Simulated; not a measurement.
## Single-point calculation, with input and output: LaHg

The run: single-point calculation of LaHg (Pm-3m, 2 atoms in the cell). Method and program: DFT PBE, scalar-relativistic, plane waves, PAW, no spin polarisation.

The structure was built on a prototype by a generator; it need not be a known phase. Figures and captions count atoms from 1; the log counts them from 0 in places.

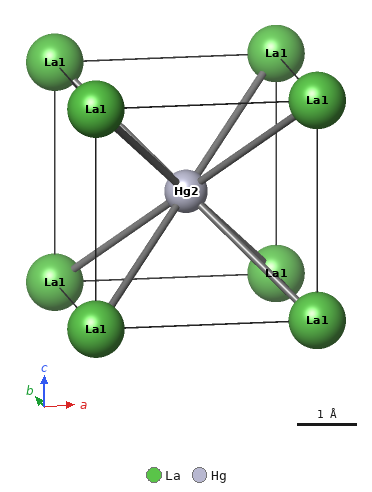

*The structure (ball-and-stick view of the cell of the calculation, seen slightly off an axis; atoms are numbered from 1 in the order of the input).*

Near neighbours in the crystal (not all of them lie inside the picture): La has 8 Hg at 3.33 Å; Hg has 8 La at 3.33 Å.

### Input
```yaml
crystal:
  lattice:
    - [3.84974539, 0.0, 0.0]
    - [0.0, 3.84974539, 0.0]
    - [0.0, 0.0, 3.84974539]
  atoms:
    - { symbol: La, position: [0.0, 0.0, 0.0] }
    - { symbol: Hg, position: [0.5, 0.5, 0.5] }
basis:
  ecutwfc: 420
kpoints:
  mp_grid: { grid: [6, 6, 6] }
hamiltonian:
  xc: pbe
scf:
  occupations: { method: gaussian, width: 0.1 }
output:
  forces: true
  stress: true
  eigenvalues: true
```

Run as:
```bash
dft run input.yaml --threads 8 --pin off --max-ram 14336MiB --backend cpu --events-out ev --progress --plain --runs-dir out
```

### Log
```
Engine: dft, aarch64-unknown-linux-gnu
Pseudopotentials: kind: paw
Pseudopotential: La, paw, valence charge 11, recommended cutoff 420 eV (normal), La.paw
Pseudopotential: Hg, paw, valence charge 20, recommended cutoff 420 eV (normal), Hg.paw
Functional definition: PBE
  parameter kappa = 0.804
  parameter beta = 0.06672455060314922
  exchange = pbe_x(kappa = kappa, mu = beta*pi^2/3)
  correlation = pbe_c(beta = beta)
Crystal: 2 atoms, lattice volume = 57.055 Å³
Basis set: ecut = 420 eV, 1141 PW (Γ), exchange–correlation on 54×54×54 points (8 copies of the dense FFT grid, shifted against one another)
Bands: 20, of which v1, the nominal top of the filled ones, is band 16 counted from 1 (15 counted from 0)
Symmetry: 48 space group operations
Space group: Pm-3m (ITA 221), of the structure as read, at distance tolerance 3.8e-5 Å
k-points: 20 of 216
Non-local potential: La, projectors of the file, l = 0: 3, l = 1: 2, l = 2: 2, l = 3: 3
Non-local potential: Hg, projectors of the file, l = 0: 3, l = 1: 2, l = 2: 2, l = 3: 1
PAW form: soft (Blöchl's): semilocal exchange-correlation on the pseudo side does not see the compensation charge
PAW one-centre angular grid: La, 590 points (default); XC on 64 Gauss nodes
PAW one-centre angular grid: Hg, 590 points (default); XC on 64 Gauss nodes
Initial density: superposition of atomic densities (neutral atoms: chi_scale 0, normalization atom), corrected by the library's trained network
Initial wavefunctions: pseudopotential atomic-orbital guess
Functional: x = pbe(κ = 0.804, μ = 0.2195149727645171), c = pbe(β = 0.06672455060314922)
SCF iter   1: F=—  HF=-20064.550032 eV  |F-HF|=—  |Δ(HF+E_count)|=         —  Δρ=1.60e-3  dr2=2.14e-3  ethr=1.77e-3  ⟨swp⟩=4.0  Hψ=1584  notcnv=0
preconditioner: auto → Resta (q_TF=auto, 2.465 Å⁻¹)  ε∞=6.0  [insulator: Δε(μ)=0.137 eV  Ē_g=10.038 eV  σ=0.100 eV  W_gap=0.67  n_scr=18 (ndim 8)  ℏωp=22.5 eV  f_vac=0.000  D(μ)=1.92/eV (n_scr^D=18)  ε∞_Penn≈6.0]
SCF iter   2: F=—  HF=-20064.549579 eV  |F-HF|=—  |Δ(HF+E_count)|=   4.53e-4  Δρ=9.77e-4  dr2=7.81e-4  ethr=6.91e-6  ⟨swp⟩=2.6  Hψ=804  notcnv=0
SCF iter   3: F=—  HF=-20064.549499 eV  |F-HF|=—  |Δ(HF+E_count)|=   8.02e-5  Δρ=1.36e-4  dr2=1.06e-5  ethr=2.52e-6  ⟨swp⟩=2.7  Hψ=656  notcnv=0
SCF iter   4: F=—  HF=-20064.549527 eV  |F-HF|=—  |Δ(HF+E_count)|=   2.80e-5  Δρ=4.59e-5  dr2=9.70e-7  ethr=3.42e-8  ⟨swp⟩=2.1  Hψ=652  notcnv=0
iter 5 did not close the SCF: its close was put off for the readings that it lacked (scf_convergence_deferred on its scf_iter line)
SCF iter   5: F=-20064.549527 eV  HF=-20064.549527 eV  |F-HF|=3.53e-8  |Δ(HF+E_count)|=   6.05e-7  Δρ=1.30e-5  dr2=8.19e-8  ethr=3.13e-9  ⟨swp⟩=2.0  Hψ=630  notcnv=0
SCF iter   6: F=-20064.549527 eV  HF=-20064.549527 eV  |F-HF|=1.75e-9  |Δ(HF+E_count)|=  5.31e-10  Δρ=2.57e-6  dr2=3.77e-9  ethr=2.64e-10  ⟨swp⟩=4.0  Hψ=1635  notcnv=0
SCF 1 converged in 6 iterations: F = -20064.549527 eV  dr2 = 3.77e-9
  greatest PAW one-centre occupation: 1.000 electrons in one spin orbital (limit 2), on the Hg atom at site 1 (counted from 0), in its partial waves of l = 0
```

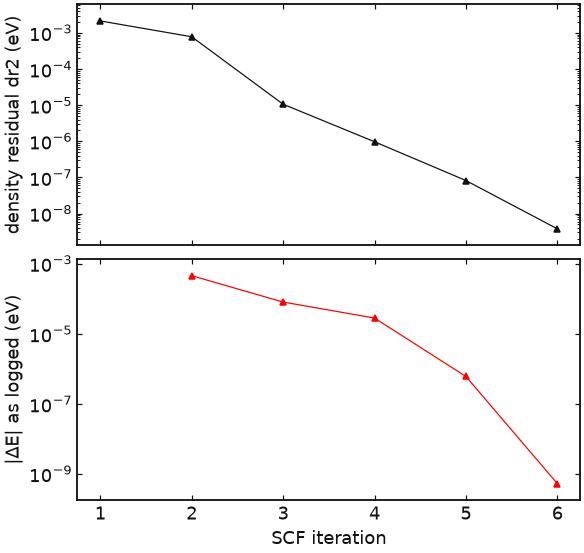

*Convergence of the self-consistent field: density residual dr2 and size of the energy change against the SCF iteration.*

The residual falls at every step.

```
SCF converged after 6 iterations
Free energy (F): -20064.549527 eV
Harris-Foulkes:  -20064.549527 eV  (|F-HF|=1.75e-9)
Internal energy: -20064.539805 eV  (E = F + TS)
E sigma→0 (E₀):  -20064.544666 eV
Entropy (-TS):   -0.009723 eV (-4.861 meV/atom)
Fermi energy:    13.827326 eV
--- Per-component energies (eV) ---
  E_band       = -437.793716
  E_kinetic    = 797.312578
  E_local      = -3278.511661  (includes V_loc(G=0)·N_el)
  E_nonlocal   = 165.207070
  E_hartree    = 1396.866153
  E_xc         = -361.255591
  E_vxc        = -411.884305  (∫ρ·V_xc dr)
  E_paw        = -15359.652551  (= ΣΔE_a)
  E_vpaw       = -503.654774  (= ΣTr[D̂ρ^β])
  E_aug_tail   = 0.000897  (compensation charges beyond the density's cutoff)
  E_ewald      = -3424.506699
  E_smearing   = -0.009723  (= −TS)
  E_closure    = -0.000000  (closes the sum)
  Σ components = -20064.549527   (vs F -20064.549527, Δ=0.00e0)
--- Forces (eV/Å), atoms counted from 1 ---
  atom   1  La    -0.00000000    -0.00000000     0.00000000
  atom   2  Hg     0.00000000     0.00000000     0.00000000
  max |Σ_I F_I| component: 1.88e-28 eV/Å
--- Stress (GPa, compression-positive) ---
        2.707087      -0.000000       0.000000
       -0.000000       2.707087       0.000000
        0.000000       0.000000       2.707087
  P = ⅓ Tr σ = 2.7071 GPa (27.071 kbar)
--- Band table (eV; the first three rows and the last of 20) ---
  k-point 0: bands = ["-101.5689", "-49.9842", "-49.9842", "-49.9842", "-19.3043", "-2.7414", "-2.7414", "-2.7414", "6.1901", "6.1901", "6.6239", "6.6239", "6.6239", "6.7765", "13.7475", "13.7475", "15.2177", "15.2177", "15.2177", "15.3188"]
  k-point 1: bands = ["-101.5689", "-49.9845", "-49.9842", "-49.9842", "-19.2914", "-2.9288", "-2.7308", "-2.7308", "6.2191", "6.3152", "6.6207", "6.6207", "6.6332", "7.2000", "13.7151", "13.7518", "15.0158", "15.1757", "15.1757", "15.3011"]
  k-point 2: bands = ["-101.5689", "-49.9852", "-49.9841", "-49.9841", "-19.2655", "-3.2763", "-2.7094", "-2.7094", "6.2785", "6.5568", "6.6169", "6.6169", "6.6518", "8.3084", "12.4329", "13.6464", "14.9348", "14.9348", "15.1482", "15.2654"]
  k-point 19: bands = ["-101.5689", "-49.9853", "-49.9853", "-49.9853", "-19.1580", "-3.2294", "-3.2294", "-3.2294", "6.5817", "6.5817", "6.5817", "6.9694", "6.9694", "11.0420", "11.6403", "11.6403", "11.6403", "15.3519", "15.3519", "15.3519"]
```

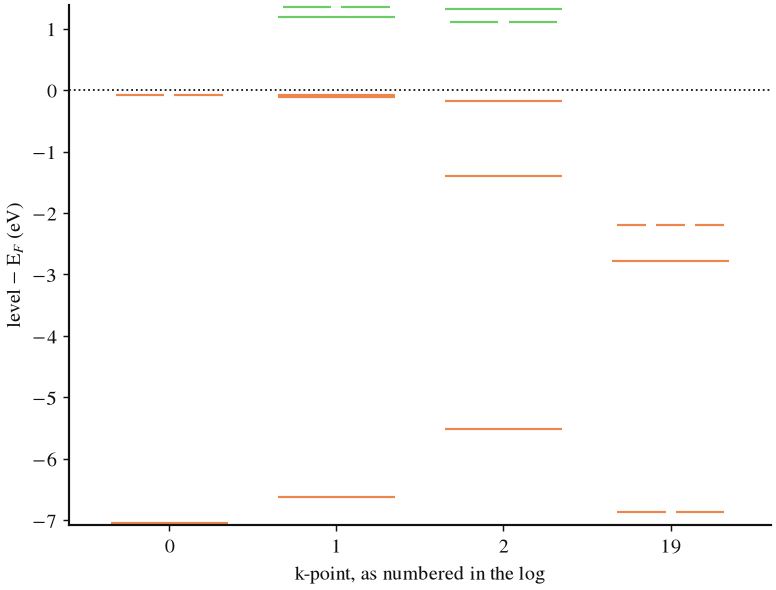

*Kohn–Sham levels near the Fermi level (dotted) at the few k-points that the log prints; levels within 0.02 eV of each other stand side by side.*

The system is metallic on the full mesh.

### Key numbers

| quantity | value |
| --- | --- |
| outcome | converged |
| space group (tolerance 0.01 Å) | Pm-3m (221) |
| electrons treated | 31 |
| free energy | −20064.5495 eV |
| Fermi energy | 13.827 eV |
| gap on the k-point mesh | none (metallic) |
| pressure | 2.71 GPa |
| largest force (length of the vector) | under 0.001 eV/Å |
| hardware | 8 threads of Arm Neoverse V1, 24 GiB of memory available, shared host |
| peak memory | 0.38 GiB |

### Notes

Spin–orbit coupling is left out, which matters for Hg.

The PBE single point behind this (2 atoms in its input) took 0.41 s on 8 threads of Arm Neoverse V1. The machine was shared, and the program was a development build.
